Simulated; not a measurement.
**F started in the widest void in zincblende BP, 65 atoms, charge −1**

Wanted: path and barrier of the jump (PBEsol and HSE06).

Program: an electronic-structure code, PAW, plane waves. These are calculated values, not measurements.

### Step 1. The starting cell

65 atoms (32 B, 32 P, 1 F); a = 9.040 Å, b = 9.040 Å, c = 9.040 Å, α = 90.00°, β = 90.00°, γ = 90.00°. All atoms were shaken off their sites by about 0.02 Å along each axis; atoms next to an added one may be pushed further to make room. Defect site 1: (0.375, 0.375, 0.375).

Steps to follow: (2) PBEsol relaxation at the single k point (¼, ¼, ¼), on 1 × NVIDIA GB200 with 8 threads of Arm Neoverse-V2; (3) HSE06 single point at the single k point (¼, ¼, ¼), on 1 × NVIDIA GB200 with 8 threads of Arm Neoverse-V2; (4) PBEsol band at the single k point (¼, ¼, ¼), on 1 × NVIDIA GB200 with 8 threads of Arm Neoverse-V2; (5) HSE06 single point at the single k point (¼, ¼, ¼), on 1 × NVIDIA GB200 with 8 threads of Arm Neoverse-V2.

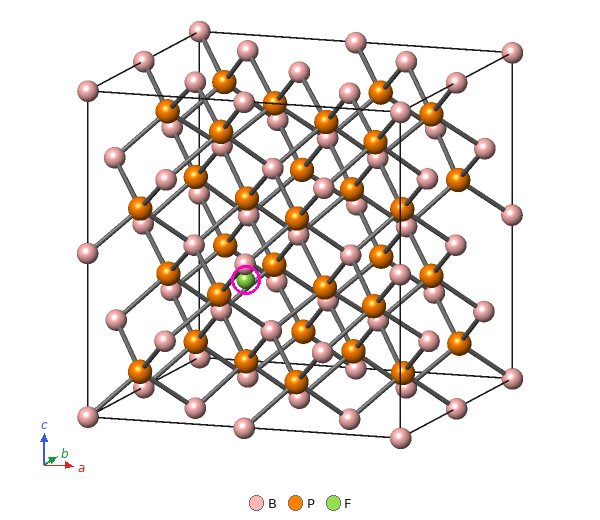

The starting cell, seen slightly off an axis (boron pink, phosphorus orange, fluorine green). Rings mark the defect. Atoms on faces are repeated.

### Step 2. Relaxing the atoms with PBEsol

Contents of in.yaml:

```yaml
crystal:
  lattice:
    - [9.040378, 0.000000, 0.000000]
    - [0.000000, 9.040378, 0.000000]
    - [0.000000, 0.000000, 9.040378]
  atoms:
    - { symbol: B, position: [0.001071, 0.000218, 0.999283] }
    - { symbol: B, position: [0.999486, 0.000477, 0.501258] }
    - { symbol: B, position: [0.000044, 0.503412, 0.997932] }
    - { symbol: B, position: [0.998779, 0.500205, 0.500478] }
    - { symbol: B, position: [0.500915, 0.999165, 0.997872] }
    - { symbol: B, position: [0.503895, 0.999606, 0.501079] }
    - { symbol: B, position: [0.499504, 0.497054, 0.999220] }
    - { symbol: B, position: [0.495862, 0.500035, 0.499283] }
    - { symbol: B, position: [0.255758, 0.247748, 0.998222] }
    - { symbol: B, position: [0.250957, 0.249880, 0.497664] }
    - { symbol: B, position: [0.243970, 0.750128, 0.001648] }
    - { symbol: B, position: [0.248620, 0.745724, 0.497715] }
    - { symbol: B, position: [0.748393, 0.249573, 0.996062] }
    - { symbol: B, position: [0.750420, 0.252776, 0.499107] }
    - { symbol: B, position: [0.752375, 0.747387, 0.001744] }
    - { symbol: B, position: [0.752455, 0.748295, 0.496198] }
    - { symbol: B, position: [0.247027, 0.001114, 0.248034] }
    - { symbol: B, position: [0.249628, 0.003147, 0.742876] }
    - { symbol: B, position: [0.247385, 0.503541, 0.250671] }
    - { symbol: B, position: [0.250614, 0.501480, 0.756003] }
    - { symbol: B, position: [0.751677, 0.998968, 0.246698] }
    - { symbol: B, position: [0.754438, 0.002848, 0.750158] }
    - { symbol: B, position: [0.751277, 0.499284, 0.252680] }
    - { symbol: B, position: [0.748712, 0.500137, 0.750749] }
    - { symbol: B, position: [0.002605, 0.248710, 0.251826] }
    - { symbol: B, position: [0.995939, 0.253756, 0.748569] }
    - { symbol: B, position: [0.999276, 0.749645, 0.251394] }
    - { symbol: B, position: [0.002943, 0.748165, 0.751582] }
    - { symbol: B, position: [0.498647, 0.247410, 0.251350] }
    - { symbol: B, position: [0.503030, 0.249499, 0.748918] }
    - { symbol: B, position: [0.499722, 0.753259, 0.251458] }
    - { symbol: B, position: [0.500262, 0.747047, 0.750854] }
    - { symbol: P, position: [0.123721, 0.122920, 0.123953] }
    - { symbol: P, position: [0.123167, 0.125938, 0.624363] }
    - { symbol: P, position: [0.122283, 0.625457, 0.123857] }
    - { symbol: P, position: [0.122882, 0.623966, 0.629967] }
    - { symbol: P, position: [0.624116, 0.121968, 0.125095] }
    - { symbol: P, position: [0.625688, 0.122466, 0.627191] }
    - { symbol: P, position: [0.626878, 0.624964, 0.128111] }
    - { symbol: P, position: [0.621619, 0.626850, 0.624146] }
    - { symbol: P, position: [0.373264, 0.375139, 0.126290] }
    - { symbol: P, position: [0.375173, 0.375367, 0.626074] }
    - { symbol: P, position: [0.376575, 0.877207, 0.125643] }
    - { symbol: P, position: [0.372177, 0.876929, 0.621803] }
    - { symbol: P, position: [0.873697, 0.377278, 0.122782] }
    - { symbol: P, position: [0.872662, 0.373624, 0.625765] }
    - { symbol: P, position: [0.874552, 0.879351, 0.120949] }
    - { symbol: P, position: [0.872715, 0.873954, 0.624030] }
    - { symbol: P, position: [0.375253, 0.126938, 0.376196] }
    - { symbol: P, position: [0.381154, 0.127647, 0.875846] }
    - { symbol: P, position: [0.373128, 0.626140, 0.376823] }
    - { symbol: P, position: [0.375338, 0.625610, 0.872249] }
    - { symbol: P, position: [0.872076, 0.122278, 0.374291] }
    - { symbol: P, position: [0.875605, 0.125721, 0.876778] }
    - { symbol: P, position: [0.876075, 0.624995, 0.375661] }
    - { symbol: P, position: [0.874491, 0.629221, 0.870282] }
    - { symbol: P, position: [0.123364, 0.377892, 0.378010] }
    - { symbol: P, position: [0.121556, 0.375855, 0.876680] }
    - { symbol: P, position: [0.128508, 0.871672, 0.374680] }
    - { symbol: P, position: [0.122933, 0.879681, 0.874412] }
    - { symbol: P, position: [0.624984, 0.373953, 0.369318] }
    - { symbol: P, position: [0.626937, 0.381717, 0.875595] }
    - { symbol: P, position: [0.625491, 0.877176, 0.372075] }
    - { symbol: P, position: [0.624817, 0.874306, 0.875884] }
    - { symbol: F, position: [0.370585, 0.378330, 0.375348] }
  symmetry: { detect: false }
kpoints:
  mp_grid: { grid: [1, 1, 1], shift: [0.25, 0.25, 0.25] }
hamiltonian:
  xc: pbesol
total_charge: -1
scf:
  occupations: { method: fermi_dirac, width: 0.01 }
relax:
  f_tol: 0.03
  max_steps: 80
  escape_saddle: false
  adjacent_minimum: "off"
output:
  forces: true
  eigenvalues: true
  populations: true
  charged_corrections: { epsilon: 11 }
```

Launch:

```
> dft run in.yaml --threads 8 --pin off --max-ram 118750MiB --runs-dir r --events-out ev --progress --plain --backend cuda --devices 0, --max-vram 170GiB
```

The log of this run was not kept. Its report gave:

```
                           item             value
                    plane waves             14411
                       k points                 1
                          bands               197
                      electrons               264
SCF iterations of the last step                 6
               free energy (eV)       -29379.9645
        E at zero smearing (eV)       -29379.9645
              Fermi energy (eV)            10.064
           largest force (eV/Å)  0.035 on atom 29
             monopole term (eV)             0.205
```

Run time: 2.6 s. Hardware: 1 × NVIDIA GB200 with 8 threads of Arm Neoverse-V2, shared host; peak host memory 1.7 GiB.

Recorded steps of the relaxation:

```
accepted step  energy change (eV)  largest force component (eV/Å)  SCF cycles
            1               0.000                           1.912           6
            2              -1.004                           1.025           6
            3              -1.261                           0.104           6
            4              -1.263                           0.023           6
```

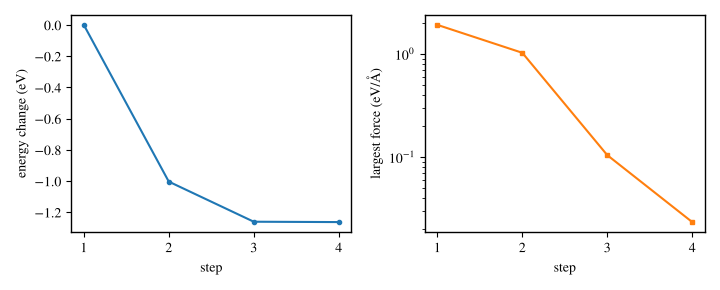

Energy and largest force component along the relaxation.

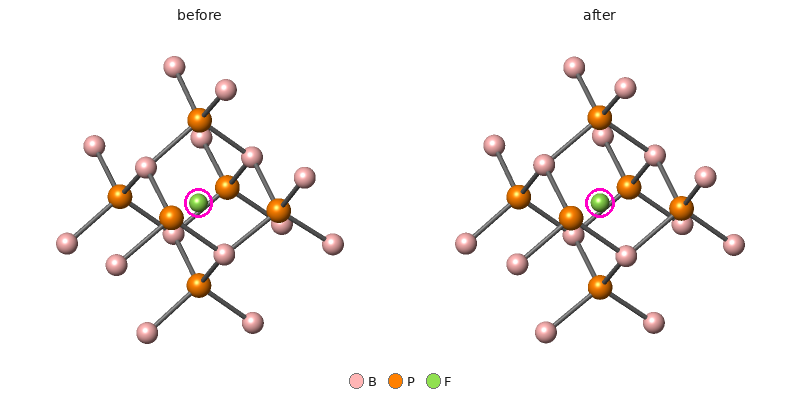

Close-up of the defect before (left) and after (right) the relaxation. The placed atom is ringed.

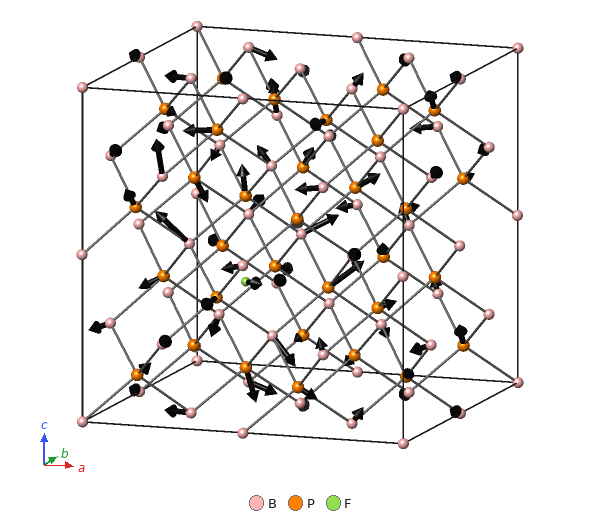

The relaxed cell; black arrows show the larger shifts of the atoms, drawn 15 times longer.

Distances from the placed atom F65:

```
atom  before (Å)  after (Å)  own shift (Å)
  B8       1.936      1.996          0.073
 B19       1.947      2.025          0.053
 B29       1.999      2.029          0.073
 B10       1.934      2.029          0.086
 P57       2.235      2.315          0.053
 P41       2.252      2.317          0.071
 P49       2.273      2.318          0.068
 P51       2.240      2.321          0.064
```

Top filled level 9.112 eV, lowest empty level 11.017 eV: 1.90 eV apart at the single k point (¼, ¼, ¼). This point lies off Γ, so the spacing can exceed the gap by much.

### Step 3. HSE06 single point

Contents of in.yaml:

```yaml
crystal:
  lattice:
    - [9.040378, 0.000000, 0.000000]
    - [0.000000, 9.040378, 0.000000]
    - [0.000000, 0.000000, 9.040378]
  atoms:
    - { symbol: B, position: [0.999927, 0.000631, 0.999952] }
    - { symbol: B, position: [0.998806, 0.999430, 0.499937] }
    - { symbol: B, position: [0.998811, 0.500567, 0.998793] }
    - { symbol: B, position: [0.997011, 0.500620, 0.499952] }
    - { symbol: B, position: [0.499920, 0.999426, 0.998796] }
    - { symbol: B, position: [0.499958, 0.997739, 0.499961] }
    - { symbol: B, position: [0.499967, 0.500631, 0.996985] }
    - { symbol: B, position: [0.502608, 0.503137, 0.502511] }
    - { symbol: B, position: [0.249351, 0.249987, 0.997501] }
    - { symbol: B, position: [0.245226, 0.245876, 0.504071] }
    - { symbol: B, position: [0.249626, 0.751238, 0.998890] }
    - { symbol: B, position: [0.249093, 0.753094, 0.499875] }
    - { symbol: B, position: [0.750558, 0.250286, 0.998903] }
    - { symbol: B, position: [0.752435, 0.249685, 0.499904] }
    - { symbol: B, position: [0.749395, 0.750051, 0.999713] }
    - { symbol: B, position: [0.749921, 0.750611, 0.499728] }
    - { symbol: B, position: [0.249333, 0.998225, 0.249320] }
    - { symbol: B, position: [0.249621, 0.999499, 0.750576] }
    - { symbol: B, position: [0.245310, 0.504687, 0.245279] }
    - { symbol: B, position: [0.249056, 0.500620, 0.752356] }
    - { symbol: B, position: [0.750564, 0.999555, 0.249654] }
    - { symbol: B, position: [0.749388, 0.000411, 0.749374] }
    - { symbol: B, position: [0.752381, 0.500607, 0.248998] }
    - { symbol: B, position: [0.749940, 0.500374, 0.749949] }
    - { symbol: B, position: [0.997541, 0.249997, 0.249354] }
    - { symbol: B, position: [0.998860, 0.250295, 0.750601] }
    - { symbol: B, position: [0.998854, 0.751257, 0.249649] }
    - { symbol: B, position: [0.999749, 0.750033, 0.749368] }
    - { symbol: B, position: [0.503923, 0.246017, 0.245342] }
    - { symbol: B, position: [0.499914, 0.249653, 0.752422] }
    - { symbol: B, position: [0.499934, 0.753126, 0.249050] }
    - { symbol: B, position: [0.499729, 0.750604, 0.749919] }
    - { symbol: P, position: [0.125505, 0.126178, 0.125469] }
    - { symbol: P, position: [0.122117, 0.122763, 0.627989] }
    - { symbol: P, position: [0.122114, 0.628611, 0.122148] }
    - { symbol: P, position: [0.125311, 0.625136, 0.624393] }
    - { symbol: P, position: [0.627902, 0.122822, 0.122201] }
    - { symbol: P, position: [0.624475, 0.125930, 0.624436] }
    - { symbol: P, position: [0.624450, 0.625149, 0.125264] }
    - { symbol: P, position: [0.626702, 0.627336, 0.626700] }
    - { symbol: P, position: [0.375138, 0.375779, 0.118728] }
    - { symbol: P, position: [0.374492, 0.375053, 0.632023] }
    - { symbol: P, position: [0.374971, 0.875940, 0.123984] }
    - { symbol: P, position: [0.374812, 0.875575, 0.625838] }
    - { symbol: P, position: [0.875280, 0.375632, 0.124002] }
    - { symbol: P, position: [0.874928, 0.375428, 0.625835] }
    - { symbol: P, position: [0.874973, 0.875656, 0.125386] }
    - { symbol: P, position: [0.874648, 0.875285, 0.624464] }
    - { symbol: P, position: [0.375118, 0.119513, 0.375119] }
    - { symbol: P, position: [0.375010, 0.124596, 0.875277] }
    - { symbol: P, position: [0.374527, 0.632712, 0.374427] }
    - { symbol: P, position: [0.374782, 0.626515, 0.874896] }
    - { symbol: P, position: [0.875305, 0.124616, 0.374990] }
    - { symbol: P, position: [0.874976, 0.126042, 0.874992] }
    - { symbol: P, position: [0.874898, 0.626511, 0.374770] }
    - { symbol: P, position: [0.874669, 0.625099, 0.874625] }
    - { symbol: P, position: [0.118795, 0.375750, 0.375128] }
    - { symbol: P, position: [0.124004, 0.375645, 0.875228] }
    - { symbol: P, position: [0.124005, 0.875941, 0.374956] }
    - { symbol: P, position: [0.125389, 0.875654, 0.874987] }
    - { symbol: P, position: [0.632092, 0.375112, 0.374460] }
    - { symbol: P, position: [0.625859, 0.375414, 0.874915] }
    - { symbol: P, position: [0.625833, 0.875588, 0.374789] }
    - { symbol: P, position: [0.624474, 0.875293, 0.874613] }
    - { symbol: F, position: [0.374886, 0.375960, 0.375021] }
  symmetry: { detect: false }
kpoints:
  mp_grid: { grid: [1, 1, 1], shift: [0.25, 0.25, 0.25] }
hamiltonian:
  xc: hse06
total_charge: -1
scf:
  occupations: { method: fermi_dirac, width: 0.01 }
output:
  forces: true
  eigenvalues: true
  populations: true
  charged_corrections: { epsilon: 11 }
  eigenstates: { kpoints: [[0.25, 0.25, 0.25]], e_range: [-6.0, 6.0], localisation: true }
```

Launch:

```
> dft run in.yaml --threads 8 --pin off --max-ram 118750MiB --runs-dir r --events-out ev --progress --plain --backend cuda --devices 0, --max-vram 170GiB
```

Only the run's report was kept, not its log:

```
                   item             value
            plane waves             14411
               k points                 1
                  bands               197
              electrons               264
         SCF iterations                16
   outer exchange loops                 2
       free energy (eV)       -30012.4749
E at zero smearing (eV)       -30012.4749
      Fermi energy (eV)            10.091
   largest force (eV/Å)  0.079 on atom 61
     monopole term (eV)             0.205
```

Wall time 8.3 s (1 × NVIDIA GB200 with 8 threads of Arm Neoverse-V2, shared host); peak host memory 2.7 GiB.

Spacing of the frontier levels at the single k point (¼, ¼, ¼): 2.86 eV (8.659 to 11.523 eV). This point lies off Γ, so the spacing can exceed the gap by much.

Frontier states and how far they spread:

```
level (eV)  spin  filling  atoms sharing it  main element  its share  largest atom
     -0.54  both     2.00              21.2             P       0.44    F65 (0.15)
     -0.53  both     2.00              21.2             P       0.44    F65 (0.15)
      0.00  both     2.00              61.5             B       0.52             –
      0.00  both     2.00              61.5             B       0.52             –
      2.86  both     0.00              62.4             P       0.53             –
      2.86  both     0.00              62.4             P       0.53             –
      2.94  both     0.00              60.1             P       0.53             –
      3.42  both     0.00              64.3             P       0.53             –
```

Forces by HSE06 reach 0.08 eV/Å at most on these atoms (on P61).

### Step 4. The band

Edit in.yaml of step 3 so:

```diff
@@ -75,3 +75,3 @@
 hamiltonian:
-  xc: hse06
+  xc: pbesol
 total_charge: -1
@@ -79,7 +79,72 @@
   occupations: { method: fermi_dirac, width: 0.01 }
-output:
-  forces: true
-  eigenvalues: true
-  populations: true
-  charged_corrections: { epsilon: 11 }
-  eigenstates: { kpoints: [[0.25, 0.25, 0.25]], e_range: [-6.0, 6.0], localisation: true }
+neb:
+  images: 5
+  f_tol: 0.06
+  max_iterations: 90
+  relax_end_points: true
+  final_atoms:
+    - { symbol: B, position: [0.999927, 0.000631, 0.999952] }
+    - { symbol: B, position: [0.998806, 0.999430, 0.499937] }
+    - { symbol: B, position: [0.998811, 0.500567, 0.998793] }
+    - { symbol: B, position: [0.997011, 0.500620, 0.499952] }
+    - { symbol: B, position: [0.499920, 0.999426, 0.998796] }
+    - { symbol: B, position: [0.499958, 0.997739, 0.499961] }
+    - { symbol: B, position: [0.499967, 0.500631, 0.996985] }
+    - { symbol: B, position: [0.502608, 0.503137, 0.502511] }
+    - { symbol: B, position: [0.249351, 0.249987, 0.997501] }
+    - { symbol: B, position: [0.245226, 0.245876, 0.504071] }
+    - { symbol: B, position: [0.249626, 0.751238, 0.998890] }
+    - { symbol: B, position: [0.249093, 0.753094, 0.499875] }
+    - { symbol: B, position: [0.750558, 0.250286, 0.998903] }
+    - { symbol: B, position: [0.752435, 0.249685, 0.499904] }
+    - { symbol: B, position: [0.749395, 0.750051, 0.999713] }
+    - { symbol: B, position: [0.749921, 0.750611, 0.499728] }
+    - { symbol: B, position: [0.249333, 0.998225, 0.249320] }
+    - { symbol: B, position: [0.249621, 0.999499, 0.750576] }
+    - { symbol: B, position: [0.245310, 0.504687, 0.245279] }
+    - { symbol: B, position: [0.249056, 0.500620, 0.752356] }
+    - { symbol: B, position: [0.750564, 0.999555, 0.249654] }
+    - { symbol: B, position: [0.749388, 0.000411, 0.749374] }
+    - { symbol: B, position: [0.752381, 0.500607, 0.248998] }
+    - { symbol: B, position: [0.749940, 0.500374, 0.749949] }
+    - { symbol: B, position: [0.997541, 0.249997, 0.249354] }
+    - { symbol: B, position: [0.998860, 0.250295, 0.750601] }
+    - { symbol: B, position: [0.998854, 0.751257, 0.249649] }
+    - { symbol: B, position: [0.999749, 0.750033, 0.749368] }
+    - { symbol: B, position: [0.503923, 0.246017, 0.245342] }
+    - { symbol: B, position: [0.499914, 0.249653, 0.752422] }
+    - { symbol: B, position: [0.499934, 0.753126, 0.249050] }
+    - { symbol: B, position: [0.499729, 0.750604, 0.749919] }
+    - { symbol: P, position: [0.125505, 0.126178, 0.125469] }
+    - { symbol: P, position: [0.122117, 0.122763, 0.627989] }
+    - { symbol: P, position: [0.122114, 0.628611, 0.122148] }
+    - { symbol: P, position: [0.125311, 0.625136, 0.624393] }
+    - { symbol: P, position: [0.627902, 0.122822, 0.122201] }
+    - { symbol: P, position: [0.624475, 0.125930, 0.624436] }
+    - { symbol: P, position: [0.624450, 0.625149, 0.125264] }
+    - { symbol: P, position: [0.626702, 0.627336, 0.626700] }
+    - { symbol: P, position: [0.375138, 0.375779, 0.118728] }
+    - { symbol: P, position: [0.374492, 0.375053, 0.632023] }
+    - { symbol: P, position: [0.374971, 0.875940, 0.123984] }
+    - { symbol: P, position: [0.374812, 0.875575, 0.625838] }
+    - { symbol: P, position: [0.875280, 0.375632, 0.124002] }
+    - { symbol: P, position: [0.874928, 0.375428, 0.625835] }
+    - { symbol: P, position: [0.874973, 0.875656, 0.125386] }
+    - { symbol: P, position: [0.874648, 0.875285, 0.624464] }
+    - { symbol: P, position: [0.375118, 0.119513, 0.375119] }
+    - { symbol: P, position: [0.375010, 0.124596, 0.875277] }
+    - { symbol: P, position: [0.374527, 0.632712, 0.374427] }
+    - { symbol: P, position: [0.374782, 0.626515, 0.874896] }
+    - { symbol: P, position: [0.875305, 0.124616, 0.374990] }
+    - { symbol: P, position: [0.874976, 0.126042, 0.874992] }
+    - { symbol: P, position: [0.874898, 0.626511, 0.374770] }
+    - { symbol: P, position: [0.874669, 0.625099, 0.874625] }
+    - { symbol: P, position: [0.118795, 0.375750, 0.375128] }
+    - { symbol: P, position: [0.124004, 0.375645, 0.875228] }
+    - { symbol: P, position: [0.124005, 0.875941, 0.374956] }
+    - { symbol: P, position: [0.125389, 0.875654, 0.874987] }
+    - { symbol: P, position: [0.632092, 0.375112, 0.374460] }
+    - { symbol: P, position: [0.625859, 0.375414, 0.874915] }
+    - { symbol: P, position: [0.625833, 0.875588, 0.374789] }
+    - { symbol: P, position: [0.624474, 0.875293, 0.874613] }
+    - { symbol: F, position: [0.499886, 0.500960, 0.250021] }
```

Launch:

```
> dft run in.yaml --threads 8 --pin off --max-ram 118750MiB --runs-dir r --events-out ev --progress --plain --backend cuda --devices 0, --max-vram 170GiB
```

The log of this run was not kept. Its report gave:

```
                           item             value
                    plane waves             14411
                       k points                 1
                          bands               197
                      electrons               264
SCF iterations of the last step                 5
               free energy (eV)       -29379.3945
        E at zero smearing (eV)       -29379.3945
              Fermi energy (eV)            10.252
           largest force (eV/Å)  0.017 on atom 65
```

Run time: 14 s. Hardware: 1 × NVIDIA GB200 with 8 threads of Arm Neoverse-V2, shared host; peak host memory 2.1 GiB.

Images of the final band:

```
image  path (Å)  energy (eV)  F65: x      y  z (Å)
    0      0.00        0.000   3.389  3.397  3.390
    1      0.44        0.276   3.615  3.621  3.183
    2      0.89        0.570   3.861  3.867  2.942
    3      1.20        0.380   4.041  4.047  2.763
    4      1.51       -0.056   4.218  4.224  2.583
    5      1.82       -0.459   4.387  4.393  2.414
    6      2.14       -0.621   4.534  4.540  2.273
```

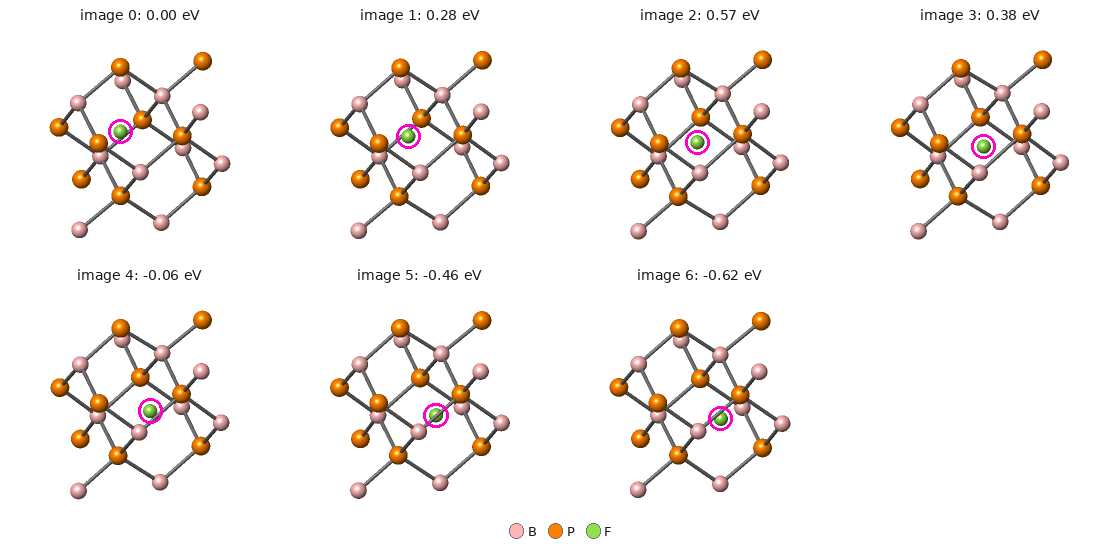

The atoms about the path in each image; F65 is ringed.

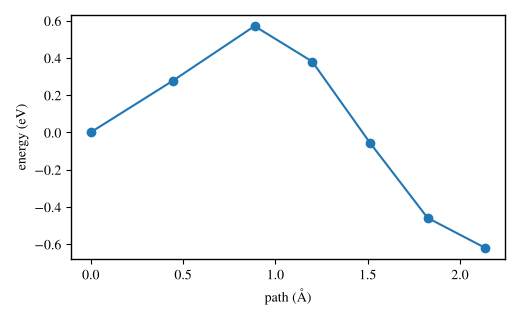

Energy along the path.

At the highest image the nearest atoms to F65 are B8 at 1.94 Å, B19 at 2.00 Å, B29 at 2.00 Å, P51 at 2.04 Å, P61 at 2.04 Å.

The barrier read from these images is 0.57 eV, at the single k point (¼, ¼, ¼) in a cell of 65 atoms; the order of the top was left open.

(Part 1 of 2 ends here.)
